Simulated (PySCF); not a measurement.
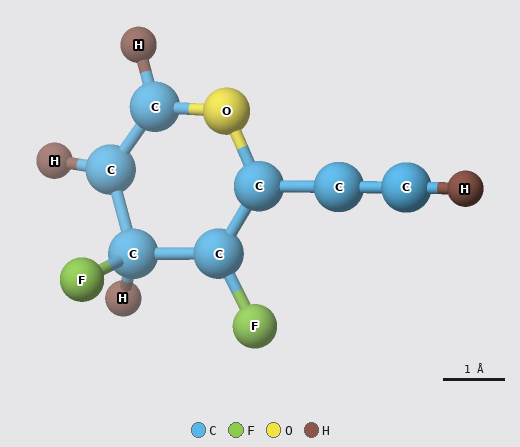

*The structure (ball-and-stick view, seen at a tilt).*

Bond lengths as drawn: C–C 1.20 to 1.49 Å, C–F 1.35 to 1.41 Å, C–H 1.05 to 1.10 Å and C–O 1.35 to 1.36 Å.

NMR shielding calculation, with input and output: C7H4F2O

System: C7H4F2O.
Method: GIAO PBE0/pcSseg-1 NMR shielding, non-relativistic, gas phase (PySCF 2.14.0).

Some settings of this run were made unusual or wrong on purpose. The geometry comes from this level: GFN2-xTB.

Input:
```
{"job": {"kind": "nmr", "xc": "PBE0", "basis": "pcSseg-1", "pop": false, "grid": 0, "scf": {"max_cycle": 58}}, "charge": 0, "multiplicity": 1}
C      2.837377     1.522389     1.603436
C      1.822861     1.029685     1.193982
C      0.622978     0.444570     0.720586
C      0.599769    -0.568975    -0.163234
F      1.753407    -1.048201    -0.672145
C     -0.654102    -1.231709    -0.623573
F     -0.794312    -2.478858     0.021805
C     -1.813185    -0.364792    -0.250442
C     -1.682906     0.614124     0.640245
O     -0.521529     1.018825     1.192424
H      3.731331     1.945282     1.954078
H     -0.616206    -1.487458    -1.690636
H     -2.778164    -0.613477    -0.655929
H     -2.507998     1.218122     0.987262
```

The first line tells a small driver script what to run in PySCF; the rest is the geometry in Å.

Launch command:
```bash
OMP_NUM_THREADS=1 python <driver script> task.json out
```

What the program printed:
```
final grid: 13344 points
cycle   1  E = -543.0948087674  dE =  1.913e+00  |g| = 7.912e-01  |ddm| = 3.847e+00
cycle   2  E = -542.9576005664  dE =  1.372e-01  |g| = 1.206e+00  |ddm| = 1.799e+00
cycle   3  E = -543.2020999290  dE = -2.445e-01  |g| = 1.461e-01  |ddm| = 1.194e+00
cycle   4  E = -543.2050803636  dE = -2.980e-03  |g| = 9.597e-02  |ddm| = 1.817e-01
cycle   5  E = -543.2072347260  dE = -2.154e-03  |g| = 2.432e-02  |ddm| = 7.412e-02
cycle   6  E = -543.2073518804  dE = -1.172e-04  |g| = 8.385e-03  |ddm| = 2.658e-02
cycle   7  E = -543.2073660811  dE = -1.420e-05  |g| = 3.582e-03  |ddm| = 9.504e-03
cycle   8  E = -543.2073692641  dE = -3.183e-06  |g| = 7.502e-04  |ddm| = 3.773e-03
cycle   9  E = -543.2073693621  dE = -9.799e-08  |g| = 1.513e-04  |ddm| = 6.958e-04
cycle  10  E = -543.2073693664  dE = -4.330e-09  |g| = 8.624e-05  |ddm| = 2.044e-04
cycle  11  E = -543.2073693679  dE = -1.486e-09  |g| = 1.346e-05  |ddm| = 9.134e-05
cycle  12  E = -543.2073693679  dE = -3.593e-11  |g| = 4.938e-06  |ddm| = 1.897e-05
converged SCF energy = -543.2073693679

GIAO shielding tensors (ppm)
atom      isotropic    diamagn.    paramagn.     s11        s22        s33       span
  0 C       87.687     258.889    -171.202     22.598     43.049    197.414    174.816
  1 C      110.763     245.763    -135.000     13.190     18.443    300.656    287.466
  2 C       53.813     258.178    -204.365    -19.674     67.464    113.649    133.323
  3 C       22.394     251.282    -228.889    -59.396     42.315     84.262    143.659
  4 F      313.993     472.514    -158.521    253.496    302.939    385.543    132.048
  5 C      104.814     240.021    -135.207     68.687     85.688    160.067     91.380
  6 F      303.366     472.418    -169.053    209.517    285.430    415.150    205.632
  7 C       78.477     259.139    -180.662    -21.055     96.725    159.762    180.817
  8 C       34.860     246.526    -211.666    -64.602     54.119    115.063    179.666
  9 O      142.564     394.036    -251.471     28.624    104.096    294.973    266.349
 10 H       28.370      33.285      -4.915     24.424     24.859     35.825     11.401
 11 H       25.545      28.308      -2.763     23.308     24.797     28.531      5.223
 12 H       25.901      29.438      -3.537     23.419     27.068     27.215      3.796
 13 H       24.642      27.770      -3.127     21.030     26.305     26.592      5.562
```

Outcome:

```tsv
quantity	value
outcome	converged
total energy	−543.207369 hartree
HOMO	−7.19 eV
LUMO	−1.21 eV
dipole moment	2.39 D
isotropic shielding, C	22.4 to 110.8 ppm
isotropic shielding, F	303.4 to 314.0 ppm
isotropic shielding, O	142.6 ppm
isotropic shielding, H	24.6 to 28.4 ppm
hardware	1 CPU thread, shared host
wall time	14 s
peak memory	0.92 GiB
```

Some settings of this run were drawn to be unusual or wrong; see grid = 0. It converged; results that depend on the unusual settings are not reference values.

Hardware: one thread of Arm Neoverse V2. The machine was shared with other jobs.
